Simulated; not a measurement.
# K on Nb(110): change of the work function, part 2 of 5

How does K on the top site change the work function of Nb(110) as the layer fills?

Plane-wave DFT, PBE-D3(BJ), built-in PAW (the session's first sound run).

So far, work function, upper face (eV): step 2 (the clean slab) 4.47.

## (3) The covered slab, k-mesh 4×4×1, coverage 0.111 ML

System of this step: KNb36 (K/Nb(110)). The cell holds 37 atoms: 36 Nb and 1 K. Cell: a = 8.574 Å, b = 8.574 Å, c = 28.704 Å, α = 90.0°, β = 90.0°, γ = 70.5°. Vacuum lies along c.

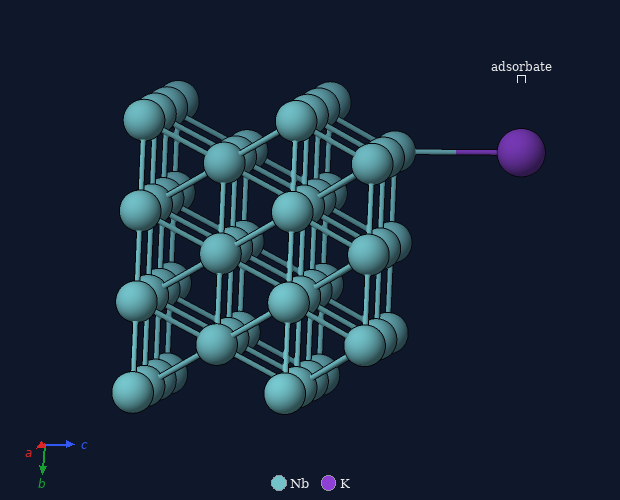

The cell of this step (niobium teal, potassium purple). Some periodic images of atoms are drawn too.

The clean slab as it ended is repeated in the plane and the adsorbate is set on one face; the cell's size fixes the coverage, and the k-mesh shrinks with it to keep the sampling density about even. Adsorbate and upper layers relax, since the dipole depends on the height.

Contents of input.yaml:

```yaml
crystal:
  lattice:
    - [7.0003571337, -4.95, 0.0]
    - [7.0003571337, 4.95, 0.0]
    - [0.0, 0.0, 28.704085496]
  atoms:
    - { symbol: Nb, position: [0.0, 0.0, 0.3135442166] }
    - { symbol: Nb, position: [0.1666666667, 0.1666666667, 0.3948376053] }
    - { symbol: Nb, position: [0.0, 0.0, 0.4753153404] }
    - { symbol: Nb, position: [0.1666666667, 0.1666666667, 0.5522066013] }
    - { symbol: Nb, position: [0.0, 0.3333333333, 0.3135442166] }
    - { symbol: Nb, position: [0.1666666667, 0.5, 0.3948376053] }
    - { symbol: Nb, position: [0.0, 0.3333333333, 0.4753153404] }
    - { symbol: Nb, position: [0.1666666667, 0.5, 0.5522066013] }
    - { symbol: Nb, position: [0.0, 0.6666666667, 0.3135442166] }
    - { symbol: Nb, position: [0.1666666667, 0.8333333333, 0.3948376053] }
    - { symbol: Nb, position: [0.0, 0.6666666667, 0.4753153404] }
    - { symbol: Nb, position: [0.1666666667, 0.8333333333, 0.5522066013] }
    - { symbol: Nb, position: [0.3333333333, 0.0, 0.3135442166] }
    - { symbol: Nb, position: [0.5, 0.1666666667, 0.3948376053] }
    - { symbol: Nb, position: [0.3333333333, 0.0, 0.4753153404] }
    - { symbol: Nb, position: [0.5, 0.1666666667, 0.5522066013] }
    - { symbol: Nb, position: [0.3333333333, 0.3333333333, 0.3135442166] }
    - { symbol: Nb, position: [0.5, 0.5, 0.3948376053] }
    - { symbol: Nb, position: [0.3333333333, 0.3333333333, 0.4753153404] }
    - { symbol: Nb, position: [0.5, 0.5, 0.5522066013] }
    - { symbol: Nb, position: [0.3333333333, 0.6666666667, 0.3135442166] }
    - { symbol: Nb, position: [0.5, 0.8333333333, 0.3948376053] }
    - { symbol: Nb, position: [0.3333333333, 0.6666666667, 0.4753153404] }
    - { symbol: Nb, position: [0.5, 0.8333333333, 0.5522066013] }
    - { symbol: Nb, position: [0.6666666667, 0.0, 0.3135442166] }
    - { symbol: Nb, position: [0.8333333333, 0.1666666667, 0.3948376053] }
    - { symbol: Nb, position: [0.6666666667, 0.0, 0.4753153404] }
    - { symbol: Nb, position: [0.8333333333, 0.1666666667, 0.5522066013] }
    - { symbol: Nb, position: [0.6666666667, 0.3333333333, 0.3135442166] }
    - { symbol: Nb, position: [0.8333333333, 0.5, 0.3948376053] }
    - { symbol: Nb, position: [0.6666666667, 0.3333333333, 0.4753153404] }
    - { symbol: Nb, position: [0.8333333333, 0.5, 0.5522066013] }
    - { symbol: Nb, position: [0.6666666667, 0.6666666667, 0.3135442166] }
    - { symbol: Nb, position: [0.8333333333, 0.8333333333, 0.3948376053] }
    - { symbol: Nb, position: [0.6666666667, 0.6666666667, 0.4753153404] }
    - { symbol: Nb, position: [0.8333333333, 0.8333333333, 0.5522066013] }
    - { symbol: K, position: [0.1666666667, 0.1666666667, 0.6864557834] }
kpoints:
  mp_grid: { grid: [4, 4, 1] }
hamiltonian:
  xc: pbe
  dispersion: d3bj
scf:
  occupations: { method: fermi_dirac, width: 0.1 }
  convergence: { dr2_threshold: 1.0e-08 }
efield:
  axis: 3
  dipole_correction: true
  ramp_position: 0.97
  ramp_width: 0.06
relax:
  f_tol: 0.02
  max_steps: 60
  constraints:
    - { sites: [0, 1, 4, 5, 8, 9, 12, 13, 16, 17, 20, 21, 24, 25, 28, 29, 32, 33] }
output:
  bader: true
  write_potential: true
  write_density: true
  volumetric_format: npy
```

Started as:

```
$ dft run input.yaml --threads 4 --pin off --max-ram 12288MiB --backend cpu --events-out ev --progress --plain --runs-dir out
```

Numbers of over 12 decimals in the logs are rounded to 6 here.

What it wrote:

```text
[...]
Crystal: 37 atoms, lattice volume = 1989.295 Å³
Basis set: ecut = 420 eV, 38929 PW (Γ), exchange–correlation on 120×120×384 points (8 copies of the dense FFT grid, shifted against one another)
Bands: 287, of which v1, the nominal top of the filled ones, is band 239 counted from 1 (238 counted from 0)
Symmetry: 4 space group operations
[...]
k-points: 7 of 16
[...]
SCF iter   1: F=—  HF=-165424.291977 eV  |F-HF|=—  |Δ(HF+E_count)|=         —  Δρ=8.28e-3  dr2=2.64e1  ethr=1.77e-3  p=1.445 e·Å  D=1.31e-1 V/Å  ΔV_dip=-3.77 eV  dr2_dipole=6.05e0  V_vac-E_F(+/−)=1.17/4.95 eV  ⟨swp⟩=12.0  Hψ=10108  notcnv=0  defer=1
[...]
SCF iter  10: F=-165423.513392 eV  HF=-165423.513392 eV  |F-HF|=5.53e-10  |Δ(HF+E_count)|=   5.22e-8  Δρ=3.46e-7  dr2=6.49e-9  ethr=2.10e-12  p=1.123 e·Å  D=1.02e-1 V/Å  ΔV_dip=-2.93 eV  dr2_dipole=4.08e-10  V_vac-E_F(+/−)=1.60/4.54 eV  ⟨swp⟩=11.6  Hψ=14273  notcnv=0
SCF 1 converged in 10 iterations: F = -165423.513392 eV  dr2 = 6.49e-9
[...]
relax step   1: F+E_penalty+E_count = -165423.51339239 eV  Δ(F+E_penalty+E_count) = +0.000e0 eV  max|allowed force component| = 7.551e-1 eV/Å  Δτ_max = 0.0000 Å  (10 SCF iters, accepted)
[...]
SCF iter   9: F=-165423.606143 eV  HF=-165423.606143 eV  |F-HF|=9.05e-9  |Δ(HF+E_count)|=   6.08e-8  Δρ=3.68e-7  dr2=5.31e-9  ethr=2.10e-12  p=1.064 e·Å  D=9.67e-2 V/Å  ΔV_dip=-2.78 eV  dr2_dipole=4.91e-12  V_vac-E_F(+/−)=1.76/4.54 eV  ⟨swp⟩=11.1  Hψ=14401  notcnv=0
SCF 2 converged in 9 iterations: F = -165423.606143 eV  dr2 = 5.31e-9
[...]
relax step   2: F+E_penalty+E_count = -165423.60614333 eV  Δ(F+E_penalty+E_count) = -9.275e-2 eV  max|allowed force component| = 7.243e-1 eV/Å  Δτ_max = 0.1796 Å  (9 SCF iters, accepted)
SCF iter   1: F=—  HF=-165423.785388 eV  |F-HF|=—  |Δ(HF+E_count)|=         —  Δρ=1.71e-3  dr2=2.47e-1  ethr=8.05e-4  p=1.064 e·Å  D=9.67e-2 V/Å  ΔV_dip=-2.78 eV  dr2_dipole=4.25e-2  V_vac-E_F(+/−)=1.77/4.54 eV  ⟨swp⟩=4.3  Hψ=3988  notcnv=0
[...]
SCF iter   9: F=-165423.778655 eV  HF=-165423.778655 eV  |F-HF|=2.76e-9  |Δ(HF+E_count)|=   3.60e-8  Δρ=2.24e-7  dr2=2.27e-9  ethr=2.10e-12  p=0.990 e·Å  D=9.01e-2 V/Å  ΔV_dip=-2.59 eV  dr2_dipole=2.74e-10  V_vac-E_F(+/−)=1.95/4.54 eV  ⟨swp⟩=10.9  Hψ=12952  notcnv=0
SCF 3 converged in 9 iterations: F = -165423.778655 eV  dr2 = 2.27e-9
relax step   3: F+E_penalty+E_count = -165423.77865472 eV  Δ(F+E_penalty+E_count) = -1.725e-1 eV  max|allowed force component| = 5.002e-1 eV/Å  Δτ_max = 0.1966 Å  (9 SCF iters, accepted)
[...]
relax step   4: F+E_penalty+E_count = -165423.85548301 eV  Δ(F+E_penalty+E_count) = -7.683e-2 eV  max|allowed force component| = 2.030e-1 eV/Å  Δτ_max = 0.1927 Å  (9 SCF iters, accepted)
[...]
relax step   5: F+E_penalty+E_count = -165423.86802879 eV  Δ(F+E_penalty+E_count) = -1.255e-2 eV  max|allowed force component| = 1.099e-1 eV/Å  Δτ_max = 0.1961 Å  (9 SCF iters, accepted)
SCF iter   1: F=—  HF=-165423.872646 eV  |F-HF|=—  |Δ(HF+E_count)|=         —  Δρ=4.35e-4  dr2=1.15e-2  ethr=1.75e-5  p=0.841 e·Å  D=7.65e-2 V/Å  ΔV_dip=-2.20 eV  dr2_dipole=1.19e-3  V_vac-E_F(+/−)=2.34/4.54 eV  ⟨swp⟩=3.1  Hψ=3697  notcnv=0
[...]
SCF iter   8: F=-165423.872232 eV  HF=-165423.872232 eV  |F-HF|=3.67e-9  |Δ(HF+E_count)|=   3.10e-8  Δρ=1.74e-7  dr2=1.30e-9  ethr=2.10e-12  p=0.867 e·Å  D=7.88e-2 V/Å  ΔV_dip=-2.26 eV  dr2_dipole=1.91e-11  V_vac-E_F(+/−)=2.27/4.54 eV  ⟨swp⟩=10.6  Hψ=13966  notcnv=0
SCF 6 converged in 8 iterations: F = -165423.872232 eV  dr2 = 1.30e-9
relax step   6: F+E_penalty+E_count = -165423.87223218 eV  Δ(F+E_penalty+E_count) = -4.203e-3 eV  max|allowed force component| = 1.326e-2 eV/Å  Δτ_max = 0.0561 Å  (8 SCF iters, accepted)
NSCF: frozen V_eff on 7 k-points
[...]
SCF converged after 8 iterations
Free energy (F): -165423.872232 eV
[...]
Internal energy: -165422.331542 eV  (E = F + TS)
E sigma→0 (E₀):  -165423.101887 eV
Entropy (-TS):   -1.540690 eV (-41.640 meV/atom)
Fermi energy:    3.805000 eV
Dipole field:    D = 0.078828 V/Å  (p = 0.866594 e·Å, saw-weighted, corrected)
Work function:   Φ+ = 2.2748 eV   Φ− = 4.5375 eV
[...]
--- Forces (eV/Å), atoms counted from 1 ---
  atom   1  Nb     0.00068290    -0.00000000     0.49850169
  atom   2  Nb     0.00000000     0.00000000    -0.55456437
  atom   3  Nb    -0.00351470    -0.00000000    -0.00116204
  atom   4  Nb     0.00000000     0.00000000    -0.01325693
  atom   5  Nb     0.00000000    -0.01122746     0.49521026
  atom   6  Nb     0.02033624    -0.00732469    -0.50695667
  atom   7  Nb    -0.00000000     0.00303020     0.00463082
  atom   8  Nb     0.00009417     0.00417863     0.00025908
  atom   9  Nb    -0.00051463    -0.00455814     0.50689308
  atom  10  Nb    -0.02033624     0.00732469    -0.50695667
  atom  11  Nb    -0.00194877    -0.00034443    -0.00072861
  atom  12  Nb    -0.00009417    -0.00417863     0.00025908
  atom  13  Nb    -0.00000000     0.01122746     0.49521026
  atom  14  Nb     0.02033624     0.00732469    -0.50695667
  atom  15  Nb     0.00000000    -0.00303020     0.00463082
  atom  16  Nb     0.00009417    -0.00417863     0.00025908
  atom  17  Nb    -0.00068290     0.00000000     0.49850169
  atom  18  Nb    -0.01902176     0.00000000    -0.45251155
  atom  19  Nb     0.00351470     0.00000000    -0.00116204
  atom  20  Nb     0.00285246    -0.00000000     0.00462513
  atom  21  Nb     0.00051463     0.00455814     0.50689308
  atom  22  Nb     0.00000000    -0.00846832    -0.50907549
  atom  23  Nb     0.00194877     0.00034443    -0.00072861
  atom  24  Nb    -0.00000000    -0.00575691    -0.00293348
  atom  25  Nb    -0.00051463     0.00455814     0.50689308
  atom  26  Nb    -0.02033624    -0.00732469    -0.50695667
  atom  27  Nb    -0.00194877     0.00034443    -0.00072861
  atom  28  Nb    -0.00009417     0.00417863     0.00025908
  atom  29  Nb     0.00051463    -0.00455814     0.50689308
  atom  30  Nb    -0.00000000     0.00846832    -0.50907549
  atom  31  Nb     0.00194877    -0.00034443    -0.00072861
  atom  32  Nb     0.00000000     0.00575691    -0.00293348
  atom  33  Nb     0.00000000     0.00000000     0.49740590
  atom  34  Nb     0.01902176    -0.00000000    -0.45251155
  atom  35  Nb    -0.00000000    -0.00000000    -0.00316980
  atom  36  Nb    -0.00285246     0.00000000     0.00462513
  atom  37  K     -0.00000000     0.00000000     0.00110415
  max |Σ_I F_I| component: 4.29e-5 eV/Å
--- Band table (eV; the first three rows and the last of 7) ---
  k-point 0: bands = [... 235 lower, 4.0067, 4.0296, 4.0305, 4.0545, 4.0675, 4.0720, 4.1306, 4.1365, ... 44 higher]
  k-point 1: bands = [... 235 lower, 3.7690, 3.8155, 3.8391, 3.8607, 3.8796, 3.9103, 3.9684, 4.0067, ... 44 higher]
  k-point 2: bands = [... 235 lower, 3.6360, 3.6476, 3.6591, 3.7699, 3.7805, 3.8806, 3.9083, 3.9608, ... 44 higher]
  k-point 6: bands = [... 235 lower, 3.5922, 3.6610, 3.6664, 3.6724, 3.6772, 3.7123, 3.7583, 3.7591, ... 44 higher]
--- Relaxed structure (6 steps of the walk, 6 accepted, 0 SCFs on fresh bases) ---
  F+E_penalty+E_count = -165423.87223218 eV   max|allowed force component| = 1.326e-2 eV/Å
  atoms:
    - { symbol: Nb, position: [1.6666659794015238e-11, 1.6666659794015238e-11, 0.313544] }
    - { symbol: Nb, position: [0.166667, 0.166667, 0.3948376053] }
    - { symbol: Nb, position: [-0.000875222, -0.000875222, 0.475125] }
    - { symbol: Nb, position: [0.166667, 0.166667, 0.549167] }
    - { symbol: Nb, position: [1.6666640290097234e-11, 0.333333, 0.313544] }
    - { symbol: Nb, position: [0.166667, 0.500000, 0.3948376053] }
    - { symbol: Nb, position: [-0.00144269, 0.334776, 0.474568] }
    - { symbol: Nb, position: [0.167126, 0.500536, 0.553099] }
    - { symbol: Nb, position: [1.666661253452162e-11, 0.666667, 0.313544] }
    - { symbol: Nb, position: [0.166667, 0.833333, 0.3948376053] }
    - { symbol: Nb, position: [-0.00020136, 0.666294, 0.475186] }
    - { symbol: Nb, position: [0.166207, 0.832798, 0.553099] }
    - { symbol: Nb, position: [0.333333, 1.6666640290097234e-11, 0.313544] }
    - { symbol: Nb, position: [0.500000, 0.166667, 0.3948376053] }
    - { symbol: Nb, position: [0.334776, -0.00144269, 0.474568] }
    - { symbol: Nb, position: [0.500536, 0.167126, 0.553099] }
    - { symbol: Nb, position: [0.333333, 0.333333, 0.313544] }
    - { symbol: Nb, position: [0.500000, 0.500000, 0.3948376053] }
    - { symbol: Nb, position: [0.334209, 0.334209, 0.475125] }
    - { symbol: Nb, position: [0.500935, 0.500935, 0.553077] }
    - { symbol: Nb, position: [0.333333, 0.666667, 0.313544] }
    - { symbol: Nb, position: [0.500000, 0.833333, 0.3948376053] }
    - { symbol: Nb, position: [0.333535, 0.667039, 0.475186] }
    - { symbol: Nb, position: [0.498896, 0.834437, 0.553525] }
    - { symbol: Nb, position: [0.666667, 1.666661253452162e-11, 0.313544] }
    - { symbol: Nb, position: [0.833333, 0.166667, 0.3948376053] }
    - { symbol: Nb, position: [0.666294, -0.00020136, 0.475186] }
    - { symbol: Nb, position: [0.832798, 0.166207, 0.553099] }
    - { symbol: Nb, position: [0.666667, 0.333333, 0.313544] }
    - { symbol: Nb, position: [0.833333, 0.500000, 0.3948376053] }
    - { symbol: Nb, position: [0.667039, 0.333535, 0.475186] }
    - { symbol: Nb, position: [0.834437, 0.498896, 0.553525] }
    - { symbol: Nb, position: [0.666667, 0.666667, 0.313544] }
    - { symbol: Nb, position: [0.833333, 0.833333, 0.3948376053] }
    - { symbol: Nb, position: [0.666667, 0.666667, 0.475187] }
    - { symbol: Nb, position: [0.832399, 0.832399, 0.553077] }
    - { symbol: K, position: [0.166667, 0.166667, 0.661759] }
--- Bader charges: 37 sites ---
  site symbol  charge [e]  shift [e]
     0     Nb     -0.0876     0.0000
     1     Nb      0.0863     0.0000
     2     Nb      0.0921     0.0000
     3     Nb     -0.2797     0.0000
     4     Nb     -0.0863     0.0000
     5     Nb      0.0865     0.0000
     6     Nb      0.0730     0.0000
     7     Nb     -0.1683     0.0000
     8     Nb     -0.0880     0.0000
     9     Nb      0.0865     0.0000
    10     Nb      0.0826     0.0000
    11     Nb     -0.1683     0.0000
    12     Nb     -0.0863     0.0000
    13     Nb      0.0865     0.0000
    14     Nb      0.0730     0.0000
    15     Nb     -0.1683     0.0000
    16     Nb     -0.0876     0.0000
    17     Nb      0.0919     0.0000
    18     Nb      0.0921     0.0000
    19     Nb     -0.1227     0.0000
    20     Nb     -0.0880     0.0000
    21     Nb      0.0893     0.0000
    22     Nb      0.0826     0.0000
    23     Nb     -0.1460     0.0000
    24     Nb     -0.0880     0.0000
    25     Nb      0.0865     0.0000
    26     Nb      0.0825     0.0000
    27     Nb     -0.1683     0.0000
    28     Nb     -0.0880     0.0000
    29     Nb      0.0894     0.0000
    30     Nb      0.0826     0.0000
    31     Nb     -0.1460     0.0000
    32     Nb     -0.0884     0.0000
    33     Nb      0.0919     0.0000
    34     Nb      0.0902     0.0000
    35     Nb     -0.1227     0.0000
    36      K      0.7333     0.0000
  estimated error of the sums over rays = 9.8e-4 e
```

Wall time 14 min (4 threads of Arm Neoverse V2, shared host); peak memory 10 GiB; 56 min of CPU time.

Relaxation path:

```tsv
step	energy less that of the first step (eV)	largest force component (eV/Å)
1	0.0000	0.7551
2	-0.0928	0.7243
3	-0.2653	0.5002
4	-0.3421	0.2030
5	-0.3546	0.1099
6	-0.3588	0.0133
```

The run keeps the 4 symmetry operations that it works with, so distortions that break them were not tested.

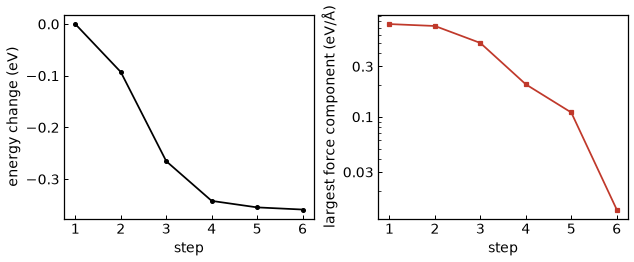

Energy and largest force along the relaxation.

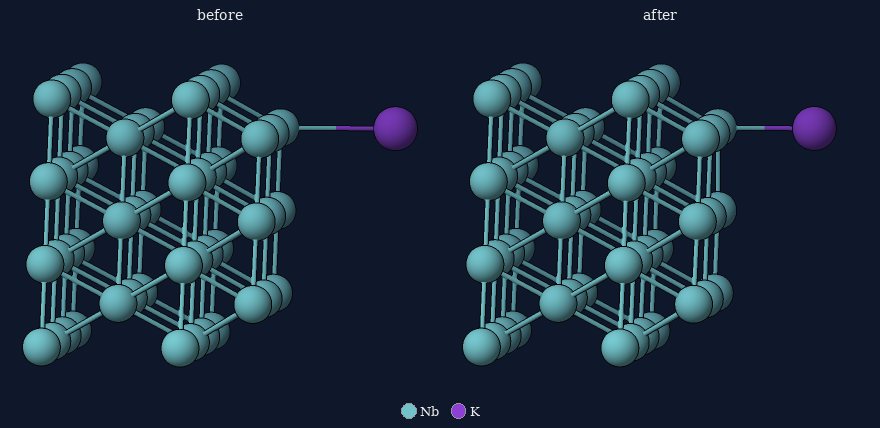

The structure before and after the relaxation, drawn at the same scale.

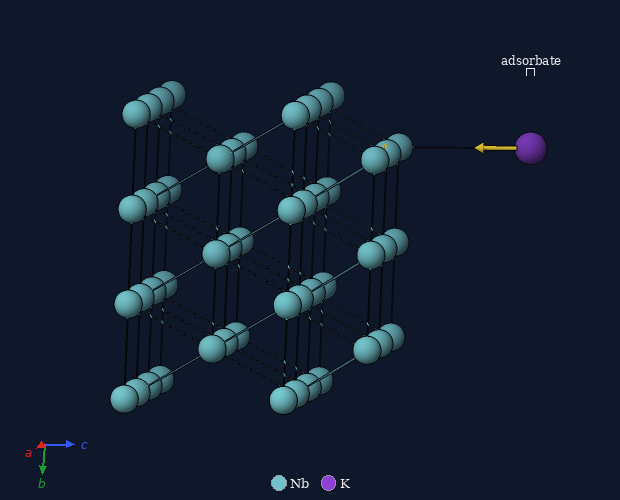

Displacements in the relaxation, exaggerated; the longest in the cell stands for 0.71 Å. Some periodic images of atoms are drawn too.

The atoms that moved most (Å):

```tsv
atom	dx	dy	dz	length
K37	0.000	0.000	-0.709	0.709
Nb4	0.000	0.000	-0.087	0.087
Nb32	0.000	-0.011	0.038	0.039
Nb24	0.000	0.011	0.038	0.039
Nb36	-0.013	0.000	0.025	0.028
Nb20	0.013	0.000	0.025	0.028
Nb28	-0.007	0.000	0.026	0.027
Nb8	0.007	0.000	0.026	0.027
```

The relaxed structure:

```xyz
37
Lattice="7.0004 -4.9500 0.0000 7.0004 4.9500 0.0000 0.0000 0.0000 28.7041" Properties=species:S:1:pos:R:3
Nb    0.0000    0.0000    9.0000
Nb    2.3335    0.0000   11.3335
Nb   -0.0123    0.0000   13.6380
Nb    2.3335    0.0000   15.7633
Nb    2.3335    1.6500    9.0000
Nb    4.6669    1.6500   11.3335
Nb    2.3335    1.6643   13.6220
Nb    4.6739    1.6504   15.8762
Nb    4.6669    3.3000    9.0000
Nb    7.0004    3.3000   11.3335
Nb    4.6629    3.2992   13.6398
Nb    6.9934    3.2996   15.8762
Nb    2.3335   -1.6500    9.0000
Nb    4.6669   -1.6500   11.3335
Nb    2.3335   -1.6643   13.6220
Nb    4.6739   -1.6504   15.8762
Nb    4.6669    0.0000    9.0000
Nb    7.0004    0.0000   11.3335
Nb    4.6792    0.0000   13.6380
Nb    7.0134    0.0000   15.8756
Nb    7.0004    1.6500    9.0000
Nb    9.3338    1.6500   11.3335
Nb    7.0044    1.6508   13.6398
Nb    9.3338    1.6609   15.8884
Nb    4.6669   -3.3000    9.0000
Nb    7.0004   -3.3000   11.3335
Nb    4.6629   -3.2992   13.6398
Nb    6.9934   -3.2996   15.8762
Nb    7.0004   -1.6500    9.0000
Nb    9.3338   -1.6500   11.3335
Nb    7.0044   -1.6508   13.6398
Nb    9.3338   -1.6609   15.8884
Nb    9.3338    0.0000    9.0000
Nb   11.6673    0.0000   11.3335
Nb    9.3338    0.0000   13.6398
Nb   11.6542    0.0000   15.8756
K     2.3335    0.0000   18.9952
```

This step gave:

| Property | Result |
| --- | --- |
| energy at zero smearing | -165423.1019 eV |
| work function, upper face | 2.275 eV |
| work function, lower face | 4.538 eV |
| dipole along the normal | 0.8666 e·Å |
| step between the vacuum levels | -2.263 eV |

Running mean over 2.333 Å of the planar mean; the ramp of the sawtooth is left out. Electron's electrostatic potential energy less the Fermi level against z:

```tsv
z (Å)	electron's electrostatic potential energy less the Fermi level (eV)
5.0	4.52
7.5	-0.532
10.0	-11.0
12.5	-11.3
15.0	-12.0
17.5	0.0372
20.0	1.88
22.5	2.27
25.0	2.27
```

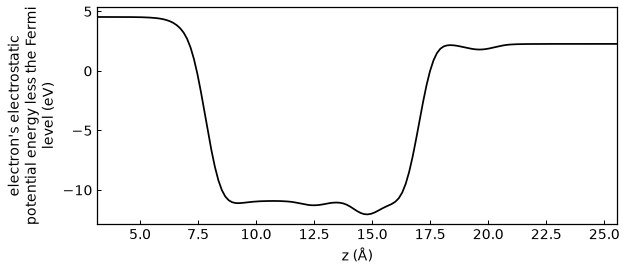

Electron's electrostatic potential energy less the Fermi level, plotted against z.

The relaxation took 6 steps and lowered the energy by 0.36 eV; the largest force on the free atoms ends at 0.013 eV/Å.

The covered face has 2.27 eV, -2.20 eV against the clean one; the bare back face has moved by +0.00 eV, a measure of how thin the slab is.

(Continued in part 3 of 5.)

[Logs are printed without paths, hosts, clocks, repeated set-up lines and the standing remarks that a program may print on its own settings, such as how far it seeks lower states.]

[Hosts, paths, dates, database ids (printed as entryN), source tags and the programs' standing remarks are cut or masked in the printed files.]

[Maps of the electrostatic potential energy from the program leave out the sawtooth potential of an applied field or a dipole correction, so their vacuum need not be flat; planar profiles and work functions include it.]
